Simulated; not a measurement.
Geometry relaxation of CH$_{8}$BP (part 1 of 2)

System: CH$_{8}$BP.
Method: RKS r2SCAN-D4/def2-SVP.

The input holds or restrains some coordinates. It belongs to a series of runs on one base structure; here: pulled along the bonds that form and break, towards end A. Figures and captions count atoms from 1; the log counts them from 0 in places.

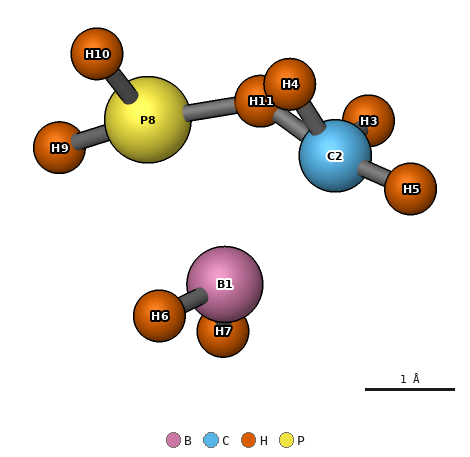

The input geometry (ball-and-stick view, seen at a tilt; atoms are numbered from 1 in the order of the input). Bond lengths as drawn: B–H 1.19 Å, C–H 1.11 to 1.18 Å and H–P 1.42 Å.

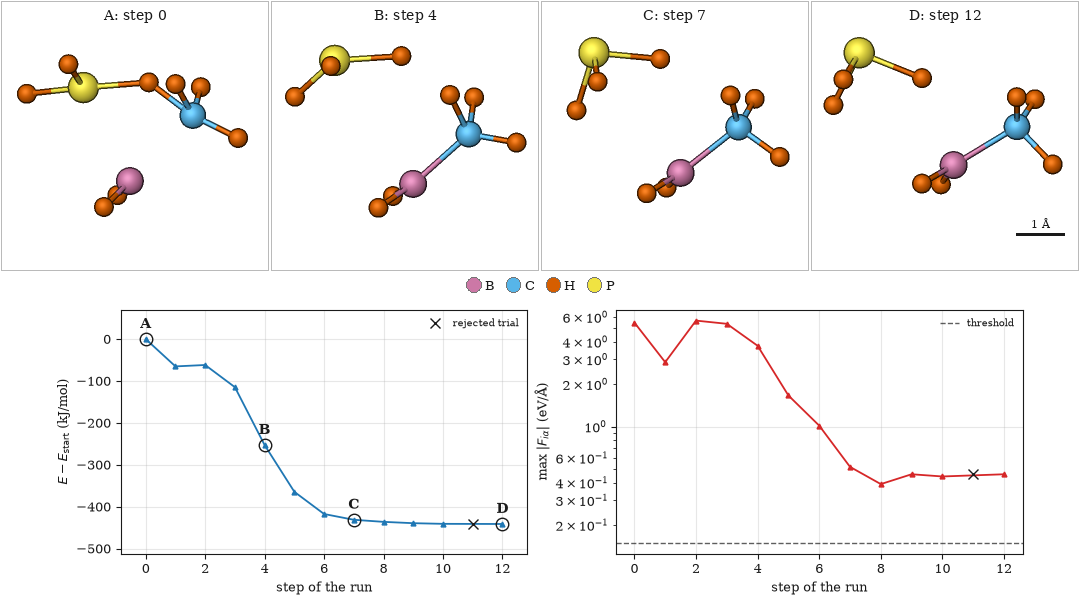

Frames of the restrained relaxation (ball-and-stick view, seen at a tilt) above the curves, on which the letters mark them (the first geometry is step 0 here and step 1 in the log).

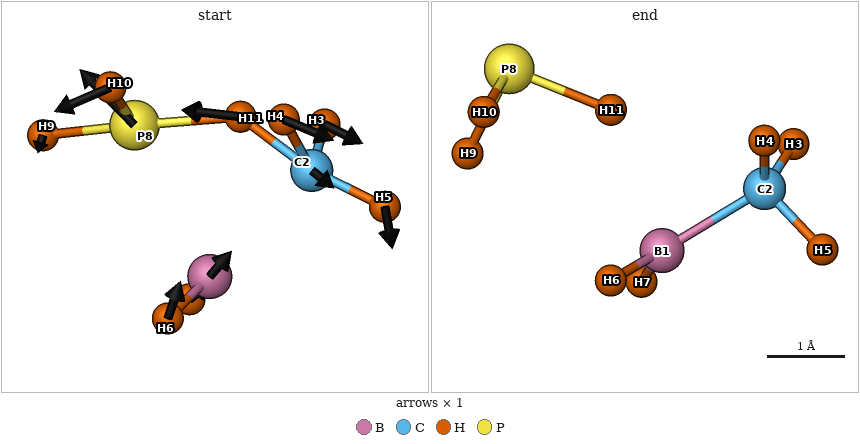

Before (left) and after (right) the restrained relaxation, at one scale (ball-and-stick view, seen at a tilt). The black arrows give the displacements, at true length. After 12 geometry steps the energy has fallen by 441.2 kJ/mol. The largest force component goes from 5.5 to 0.46 eV/Å. The line search rejected the trial step at point 11 (counted from 0) and went back. The atom that moves furthest after the best rigid fit is P8 (1.03 Å). By element the largest moves are P 1.03 Å, H 0.85 Å, B 0.46 Å, C 0.38 Å. Among the contacts that change: C2–H11 1.180 → 2.316 Å, B1–C2 1.950 → 1.584 Å, B1–H6 1.190 → 1.209 Å, C2–H3 1.110 → 1.100 Å. Bonds break: C2–H11 (1.18 → 2.32 Å). Among the angles that change: H9–P8–H11 161.1° → 94.0°, H9–P8–H10 109.4° → 93.4°, H10–P8–H11 88.6° → 93.4°. (Atoms are counted from 1 in the order of the input.)

The input that produced these results follows, with the program's output.

### The input
```yaml
crystal:
  periodic: [false, false, false]
  atoms:
    - { symbol: B, position_ang: [0.0, 0.0, 0.0] }
    - { symbol: C, position_ang: [0.0, 0.0, 1.95] }
    - { symbol: H, position_ang: [-0.9996, -0.3092, 2.3205] }
    - { symbol: H, position_ang: [0.7676, -0.7111, 2.3205] }
    - { symbol: H, position_ang: [0.232, 1.0203, 2.3205] }
    - { symbol: H, position_ang: [1.0305, 0.0, -0.595] }
    - { symbol: H, position_ang: [-1.0305, 0.0, -0.595] }
    - { symbol: P, position_ang: [-0.283, -2.0781, 0.6969] }
    - { symbol: H, position_ang: [-0.8502, -2.8552, -0.3476] }
    - { symbol: H, position_ang: [0.9722, -2.6288, 1.0676] }
    - { symbol: H, position_ang: [-0.1575, -1.1566, 1.7763] }
basis:
  gaussian: { orbitals: def2-SVP }
hamiltonian:
  xc: r2scan
  dispersion: d4
relax:
  f_tol: 0.15
  max_steps: 25
  restrain:
    - { distance: [0, 7], at: 3.11, k: 30.0 }
    - { distance: [10, 1], at: 2.31, k: 30.0 }
    - { distance: [0, 1], at: 1.6, k: 30.0 }
    - { distance: [10, 7], at: 1.42, k: 30.0 }
```

Launch command:
```bash
dft run input.yaml --threads 2 --pin off --max-ram 3072MiB --backend cpu --events-out ev --progress --plain --runs-dir out
```

### What the program printed
```
The last accepted step is kept in [file] (removed where the run ends without a failure and the disk answers)
Engine: dft, aarch64-unknown-linux-gnu
Functional definition: r2SCAN
  parameter k0 = 0.174
  parameter k1 = 0.065
  parameter a1 = 4.9479
  exchange = r2scan_x(k0 = k0, k1 = k1, a1 = a1)
  correlation = r2scan_c
983 factors; their error is unknown
mean field evaluation 1: about -11114.0108 eV, gradient 4.8e1 eV
mean field evaluation 2: about -11102.1987 eV, gradient 7.5e1 eV
mean field evaluation 4: about -11120.4145 eV, gradient 5.0e0 eV
mean field evaluation 8: about -11120.4960 eV, gradient 1.9e-1 eV
mean field evaluation 16: about -11120.4961 eV, gradient 2.8e-5 eV
mean field -11120.49609803 eV, -408.6706938595 hartree, gradient 2.8e-5 eV, S^2 0.000000; 0 other end points of the search recorded, 0 dependent functions left out
the calculation of the forces begins
reference -11120.49610776 eV, -408.6706942172 hartree; 17, 17 occupied and 69, 69 virtual orbitals, 983 factors
relax step   1: F+E_penalty+E_count = -11120.54411364 eV  Δ(F+E_penalty+E_count) = +0.000e0 eV  max|allowed force component| = 5.485e0 eV/Å  E_restraint = 33.13604681 eV  max|allowed force component, restraints' pulls added| = 3.871e1 eV/Å  Δτ_max = 0.0000 Å  (27 SCF iters, accepted)
  distance B 0 - P 7 = 2.2100 Å
  distance H 10 - C 1 = 1.1801 Å
  distance B 0 - C 1 = 1.9500 Å
  distance H 10 - P 7 = 1.4248 Å
these checks for a lower state are left out or cut short: starts, cluster_reference, orbital_swaps, neighbouring_geometries, increment
983 factors; their error is unknown
mean field -11121.17216905 eV, -408.6955390115 hartree, gradient 1.1e-5 eV, S^2 0.000000; 0 other end points of the search recorded, 0 dependent functions left out
[... from here on the field's lines of each further geometry are left out, up to the last ...]
relax step   2: F+E_penalty+E_count = -11121.21907686 eV  Δ(F+E_penalty+E_count) = -6.750e-1 eV  max|allowed force component| = 2.870e0 eV/Å  E_restraint = 15.67885105 eV  max|allowed force component, restraints' pulls added| = 2.377e1 eV/Å  Δτ_max = 0.1947 Å  (35 SCF iters, accepted)
relax step   3: F+E_penalty+E_count = -11121.18457800 eV  Δ(F+E_penalty+E_count) = +3.450e-2 eV  max|allowed force component| = 5.665e0 eV/Å  E_restraint = 5.57333327 eV  max|allowed force component, restraints' pulls added| = 1.300e1 eV/Å  Δτ_max = 0.1947 Å  (36 SCF iters, accepted)
relax step   4: F+E_penalty+E_count = -11121.73349936 eV  Δ(F+E_penalty+E_count) = -5.489e-1 eV  max|allowed force component| = 5.376e0 eV/Å  E_restraint = 1.16504876 eV  max|allowed force component, restraints' pulls added| = 6.265e0 eV/Å  Δτ_max = 0.1946 Å  (35 SCF iters, accepted)
relax step   5: F+E_penalty+E_count = -11123.16503991 eV  Δ(F+E_penalty+E_count) = -1.432e0 eV  max|allowed force component| = 3.753e0 eV/Å  E_restraint = 0.06690723 eV  max|allowed force component, restraints' pulls added| = 2.603e0 eV/Å  Δτ_max = 0.1948 Å  (32 SCF iters, accepted)
relax step   6: F+E_penalty+E_count = -11124.32058519 eV  Δ(F+E_penalty+E_count) = -1.156e0 eV  max|allowed force component| = 1.665e0 eV/Å  E_restraint = 0.04340007 eV  max|allowed force component, restraints' pulls added| = 1.533e0 eV/Å  Δτ_max = 0.1948 Å  (32 SCF iters, accepted)
relax step   7: F+E_penalty+E_count = -11124.86957849 eV  Δ(F+E_penalty+E_count) = -5.490e-1 eV  max|allowed force component| = 1.017e0 eV/Å  E_restraint = 0.05001994 eV  max|allowed force component, restraints' pulls added| = 1.705e0 eV/Å  Δτ_max = 0.1932 Å  (27 SCF iters, accepted)
relax step   8: F+E_penalty+E_count = -11125.01255004 eV  Δ(F+E_penalty+E_count) = -1.430e-1 eV  max|allowed force component| = 5.179e-1 eV/Å  E_restraint = 0.01564551 eV  max|allowed force component, restraints' pulls added| = 1.257e0 eV/Å  Δτ_max = 0.1993 Å  (26 SCF iters, accepted)
relax step   9: F+E_penalty+E_count = -11125.06377079 eV  Δ(F+E_penalty+E_count) = -5.122e-2 eV  max|allowed force component| = 3.906e-1 eV/Å  E_restraint = 0.00493849 eV  max|allowed force component, restraints' pulls added| = 3.225e-1 eV/Å  Δτ_max = 0.1876 Å  (27 SCF iters, accepted)
relax step  10: F+E_penalty+E_count = -11125.09674694 eV  Δ(F+E_penalty+E_count) = -3.298e-2 eV  max|allowed force component| = 4.589e-1 eV/Å  E_restraint = 0.00948201 eV  max|allowed force component, restraints' pulls added| = 3.805e-1 eV/Å  Δτ_max = 0.1661 Å  (26 SCF iters, accepted)
relax step  11: F+E_penalty+E_count = -11125.11283486 eV  Δ(F+E_penalty+E_count) = -1.609e-2 eV  max|allowed force component| = 4.426e-1 eV/Å  E_restraint = 0.00546399 eV  max|allowed force component, restraints' pulls added| = 5.425e-2 eV/Å  Δτ_max = 0.1687 Å  (27 SCF iters, accepted)
relax step  12: F+E_penalty+E_count = -11125.11967955 eV  Δ(F+E_penalty+E_count) = -6.845e-3 eV  max|allowed force component| = 4.624e-1 eV/Å  E_restraint = 0.01301719 eV  max|allowed force component, restraints' pulls added| = 4.753e-1 eV/Å  Δτ_max = 0.1504 Å  (27 SCF iters, rejected (line search))
the calculation of the forces begins
reference -11125.07309632 eV, -408.8388954445 hartree; 17, 17 occupied and 69, 69 virtual orbitals, 983 factors
relax step  13: F+E_penalty+E_count = -11125.11651065 eV  Δ(F+E_penalty+E_count) = -3.676e-3 eV  max|allowed force component| = 4.588e-1 eV/Å  E_restraint = 0.00558125 eV  max|allowed force component, restraints' pulls added| = 4.491e-2 eV/Å  Δτ_max = 0.0740 Å  (27 SCF iters, accepted)
  distance B 0 - P 7 = 3.1091 Å
  distance H 10 - C 1 = 2.3163 Å
  distance B 0 - C 1 = 1.5840 Å
  distance H 10 - P 7 = 1.4287 Å
983 factors; their error is unknown
mean field -11125.07308630 eV, -408.8388950760 hartree, gradient 2.1e-5 eV, S^2 0.000000; 1 other end points of the search recorded, 0 dependent functions left out
the calculation of the forces begins
reference -11125.07309632 eV, -408.8388954445 hartree; 17, 17 occupied and 69, 69 virtual orbitals, 983 factors
Total energy: -11125.11652068 eV, -408.8404912601 hartree
Atom 0 at     0.007844    -0.036063     0.438246 Å, force    -0.029327     0.097283     0.458818 eV/Å
Atom 1 at     0.007615     0.399236     1.961297 Å, force     0.038742     0.089783    -0.370811 eV/Å
Atom 2 at    -0.947336     0.264687     2.491299 Å, force     0.004549    -0.000544    -0.001247 eV/Å
Atom 3 at     0.833793    -0.010447     2.561705 Å, force    -0.000206    -0.000629     0.004508 eV/Å
Atom 4 at     0.181894     1.495971     1.918802 Å, force    -0.005112     0.006621    -0.001689 eV/Å
Atom 5 at     1.051375    -0.242399    -0.136623 Å, force     0.023396    -0.001498    -0.012605 eV/Å
Atom 6 at    -1.007394     0.023399    -0.219138 Å, force    -0.002358     0.001173     0.002955 eV/Å
Atom 7 at    -0.295567    -3.111947     0.775194 Å, force     0.055655    -0.212648    -0.107663 eV/Å
Atom 8 at    -0.820837    -2.774142    -0.507933 Å, force     0.006811     0.001959     0.005479 eV/Å
Atom 9 at     1.060904    -2.949833     0.356078 Å, force    -0.044907    -0.017362     0.011755 eV/Å
Atom 10 at    -0.390792    -1.777162     1.275773 Å, force    -0.047245     0.035863     0.010500 eV/Å
Dipole moment:     0.047981     0.008116     0.038411 e Å
```

### Trajectory as extended XYZ (Å, eV, eV/Å), 13 frames, from step=1 to step=13
```
11
Properties=species:S:1:pos:R:3:forces:R:3 step=1 energy=-11120.54411
B     0.0000    0.0000    0.0000    0.1607  -3.0607   2.9463
C     0.0000    0.0000    1.9500   -0.0164   5.4853  -1.3915
H    -0.9996   -0.3092    2.3205    0.0936   1.1690   0.4539
H     0.7676   -0.7111    2.3205    0.9705   0.8791   0.8936
H     0.2320    1.0203    2.3205    0.2697  -0.2479   0.4198
H     1.0305    0.0000   -0.5950    0.5562   0.5751   0.1322
H    -1.0305    0.0000   -0.5950   -0.7589   0.7991   0.2435
P    -0.2830   -2.0781    0.6969    0.5925  -2.1640  -4.0922
H    -0.8502   -2.8552   -0.3476   -0.0206  -0.5843   0.4386
H     0.9722   -2.6288    1.0676    0.1725  -0.4511  -0.7142
H    -0.1575   -1.1566    1.7763   -2.0198  -2.3995   0.6700
```

The r2SCAN-D4/def2-SVP relaxation behind this (11 atoms in its input) took 35 s of wall time on 2 threads of Arm Neoverse V1, with a peak memory of 0.14 GiB. The host was shared, so the time is rough. The program was a development build.
